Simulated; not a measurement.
# Layer-resolved density of states of 16 layers of AlN(110)

The density of states of 16 layers of AlN(110), projected onto the atoms of each layer (PBEsol, 8 × 6 k-points in the plane). Symbols along the top name the layers, the dashed line is the valence edge. The brightest or darkest 1 % of values share one colour.

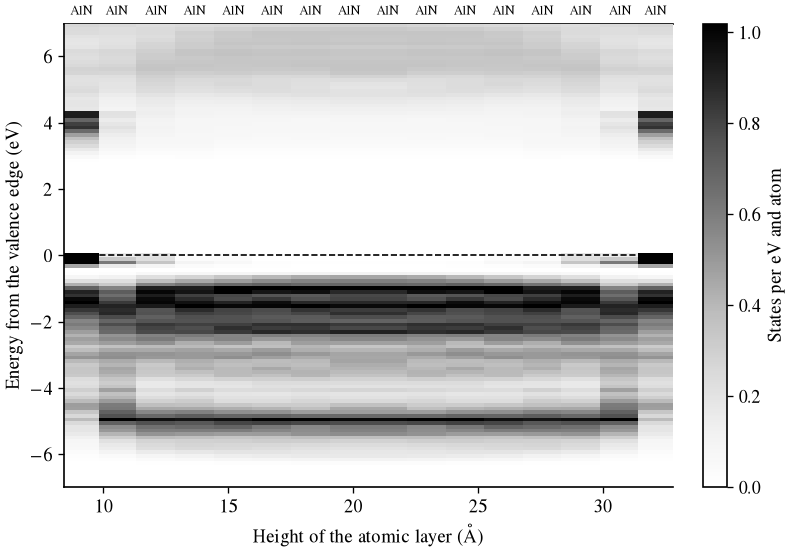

On this mesh of k-points the gap is 2.72 eV, and no layer has states in it.

Values given without a source come from calculations.

Run time: 68 s on 4 threads of Arm Neoverse V1, shared host (SCF and DOS, PBEsol, AlN, 32 atoms, k-mesh 8×6×1, cutoff 420 eV).
